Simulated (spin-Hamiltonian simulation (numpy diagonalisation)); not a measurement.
# Zeeman diagram of V³⁺

Levels of a spin Hamiltonian for V³⁺ with the field along z. Spin S = 1; g = 1.9223; D = 145000 MHz; E = 13000 MHz.

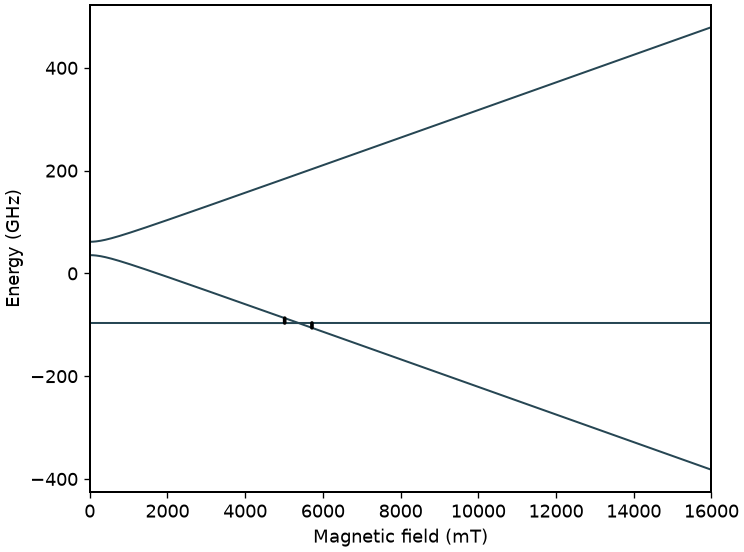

The diagram has 3 levels: 2S + 1 = 3 for the electron spin; the nucleus is left out. At zero field they fall into three groups between 0 and 158000 MHz above the lowest. The splitting is the zero-field splitting of the electron spin. Short strokes mark the allowed transitions at 9.4 GHz: 5016.7 mT and 5718.3 mT. Levels 1 and 2, counted from below, cross at 5368 mT.

Values given without a source come from calculations.
